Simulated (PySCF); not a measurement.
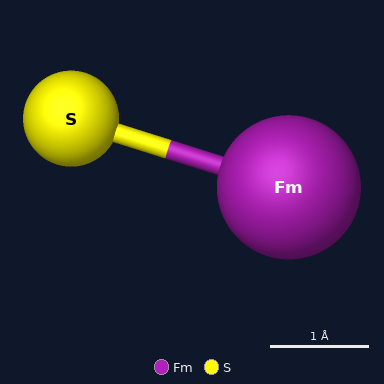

A diatomic species, drawn at its TPSSh/jorge-TZP-DKH (UKS) bond length. The species is neutral and a spin triplet. Singly occupied orbitals: π↑ δ↑. Program: PySCF 2.14.0; spin-free X2C-1e, Gaussian nucleus.

Give the equilibrium distance, the harmonic wavenumber and the dissociation energy to ground-configuration atoms with TPSSh/jorge-TZP-DKH (UKS); r2SCAN/jorge-TZP-DKH (UKS).

The species is FmS.

| level | r_e (Å) | ω_e (cm⁻¹) | D_e (eV) |
| --- | --- | --- | --- |
| TPSSh/jorge-TZP-DKH (UKS) | 2.349 | 421 | 4.67 |
| r2SCAN/jorge-TZP-DKH (UKS) | 2.341 | 432 | 4.89 |
